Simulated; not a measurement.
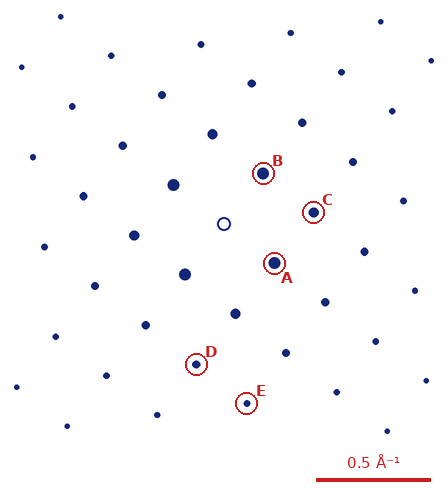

Simulated selected-area electron diffraction pattern (300 kV, kinematic approximation, thin crystal, B = 1 Å² for all atoms). The zone axis points towards the electron source and the pattern is seen from the source side.

Ba, space group Im-3m (No. 229), a = 5.02 Å. Structure: coordinates from a relaxation with DFT PBE, scalar-relativistic, plane waves, PAW; the starting structure was generated, so it need not be a known form of this composition.

Spot A is indexed -1 -1 0 and spot B 1 -1 0.

**Index the other marked spots.**

C = A + B = 0 -2 0 (d = 2.512 Å). D = A − 2B = -3 1 0 (d = 1.588 Å). E = 2A − 2B = -4 0 0 (d = 1.256 Å).

**Find the zone axis.**

The cross product of A and B is parallel to [001]; every spot obeys hu + kv + lw = 0.

**What are the spacings of A and B and the angle between them?**

d(A) = 3.552 Å, d(B) = 3.552 Å, and the angle is 90.0°.

Cost: the PBE cell relaxation behind this took 16 s on one thread (processor not recorded). The program was a development build.
